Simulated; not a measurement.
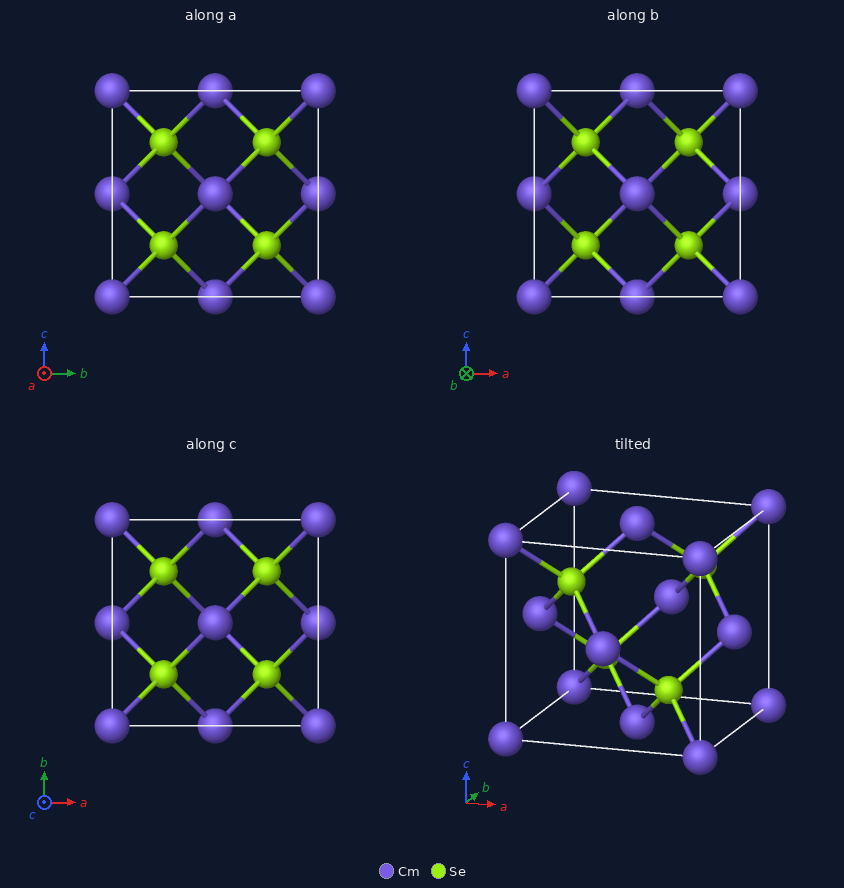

The figure gives a ball-and-stick picture of the atoms, viewed along the a axis, along the b axis, along the c axis and slightly off an axis. The parallelepiped is the conventional unit cell.

Lattice parameters: a = 6.5639 Å, b = 6.5639 Å, c = 6.5639 Å, α = 90.000°, β = 90.000°, γ = 90.000°.

Convert the drawing into a CIF in P1 with every atom of the cell.

```cif
data_structure
_symmetry_space_group_name_H-M 'P 1'
_symmetry_Int_Tables_number 1
_cell_length_a 6.5639
_cell_length_b 6.5639
_cell_length_c 6.5639
_cell_angle_alpha 90.000
_cell_angle_beta 90.000
_cell_angle_gamma 90.000
_cell_volume 282.81
loop_
_atom_site_label
_atom_site_type_symbol
_atom_site_fract_x
_atom_site_fract_y
_atom_site_fract_z
_atom_site_occupancy
Cm1 Cm 0.0000 0.0000 0.0000 1
Se1 Se 0.2500 0.2500 0.7500 1
Cm2 Cm 0.0000 0.5000 0.5000 1
Se2 Se 0.2500 0.7500 0.2500 1
Cm3 Cm 0.5000 0.0000 0.5000 1
Se3 Se 0.7500 0.2500 0.2500 1
Cm4 Cm 0.5000 0.5000 0.0000 1
Se4 Se 0.7500 0.7500 0.7500 1
```

The structure was taken from a structure type filled with these elements by a generator (whether the compound takes this form wasn't checked). The cell was then strained or its atoms displaced on purpose. A calculation with the program used it as input.

Cost: the PBEsol single point behind this (2 atoms in its input) took 7.9 s of wall time on 4 threads (processor not recorded). The program was a development build.
